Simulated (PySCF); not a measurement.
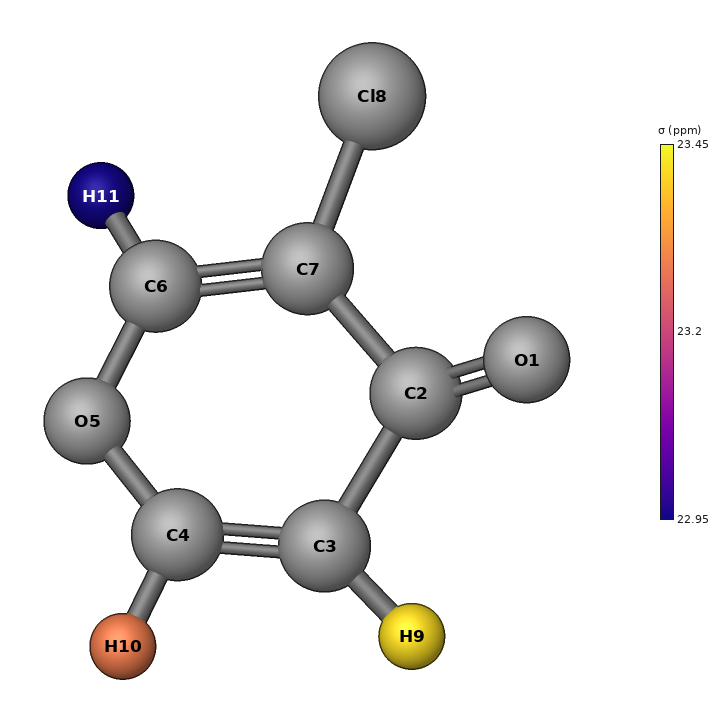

Atoms are coloured by their isotropic NMR shieldings (H only, the others grey). Geometry: a frame of a GFN2-xTB molecular-dynamics simulation, not a minimum. Properties computed with GIAO PBE0/pcSseg-1 NMR shielding, non-relativistic, gas phase (PySCF 2.14.0).

List the isotropic NMR shieldings of the H atoms.

| atom | σ (ppm) |
| --- | --- |
| H9 | 23.41 |
| H10 | 23.29 |
| H11 | 22.95 |

Time and hardware: the PBE0/pcSseg-1 NMR shielding run behind this (11 atoms in its input) needed 45 s (wall time) on one thread (processor not recorded).
